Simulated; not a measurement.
## Electronic structure of CH₅BSSi (SMILES BC1[SiH2]S1) in real space

| atom | x (Å) | y (Å) | z (Å) |
| --- | --- | --- | --- |
| B | 0.1286 | 1.2844 | -0.7171 |
| C | -0.4905 | 0.0317 | -0.1244 |
| Si | -1.9642 | 0.6265 | 0.9127 |
| S | -0.3211 | -0.3974 | 1.6882 |
| H | 0.0758 | 1.4494 | -1.9157 |
| H | 0.5828 | 2.1466 | -0.0011 |
| H | -0.7451 | -0.8332 | -0.7503 |
| H | -2.1295 | 2.0697 | 1.2103 |
| H | -3.2432 | -0.0909 | 0.6854 |

Level of theory: RKS PBE0/def2-SVP.

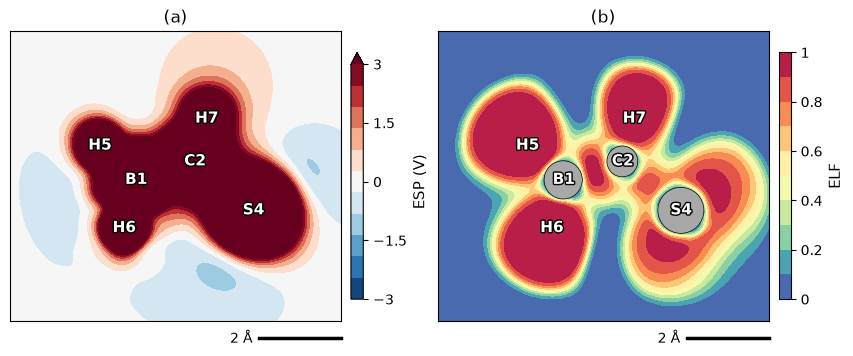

Figure 1. (a) electrostatic potential; (b) electron localisation function on the plane of atoms H5, B1 and H6. Grey discs cover the atomic cores in the ELF map.

### What do the fields say about this system?

- The section cuts through B, C, S and H sites.
- C–B (1.52 Å): the ELF peaks at about 0.95 between the atoms: localised, covalent bonding.
- C–S (1.87 Å): the ELF peaks at about 0.85 between the atoms; a covalent bond.
- C–H (1.10 Å): the ELF climbs to about 1 towards the hydrogen, as it does in any bond to H; a covalent bond by its length.
- B–H (1.21 Å): the ELF climbs to about 1 towards the hydrogen (a covalent bond by its length).
- The ELF also peaks beside S4, away from the bonds: lone-pair regions.
- In this plane, outside the dense part of the molecule, the potential is most negative (−1.0 V) near S4.

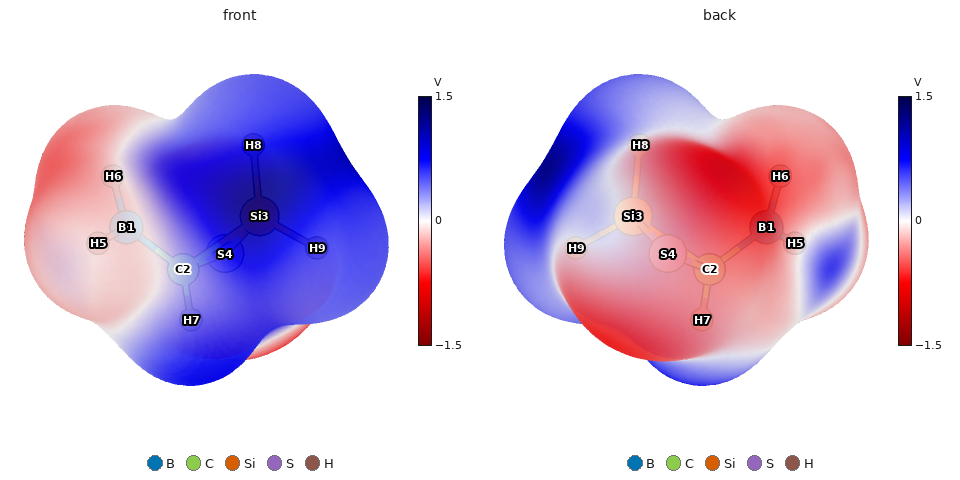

Figure 2. The electrostatic potential painted on the density surface at 0.001 e/bohr³, seen from the front and from behind; red is negative and blue positive.

### Describe the electrostatic potential map.

The most negative region (about −0.8 V, or −18 kcal/mol for a unit charge) lies over S4, the most positive (about +1.2 V, or +28 kcal/mol for a unit charge) over Si3.

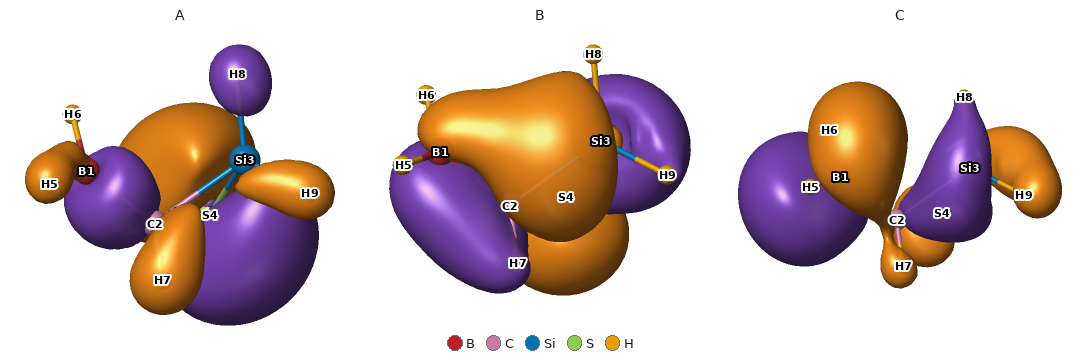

Figure 3. Three frontier orbitals at ±0.08 Å⁻³ᐟ² (orange and purple are the two phases), in no order.

### Which picture is the HOMO−1, the HOMO and the LUMO?

B is the HOMO−1 (−8.18 eV). Its weight (Hirshfeld) is mainly on S4 (about 35 %), Si3 (about 25 %), C2 (about 25 %) and B1 (about 10 %). A is the HOMO (−7.09 eV). By Hirshfeld shares it lies mainly on S4 (about 75 %) and C2 (about 10 %); largely a lone pair of S4. C is the LUMO (−1.09 eV). It lies mainly on B1 (about 50 %), Si3 (about 15 %), C2 (about 10 %), S4 (about 5 %) and H5 (about 5 %).

### What is the HOMO–LUMO gap?

6.00 eV between the orbital energies.

The PBE0/def2-SVP relaxation behind this (9 atoms in its input) took 36 s on one thread of Arm Neoverse V1. The command was `dft run input.yaml --threads 1 --pin off --max-ram 2048MiB --backend cpu --events-out ev --progress --plain --runs-dir out`. The host was shared, so the time is rough. The program was a development build.
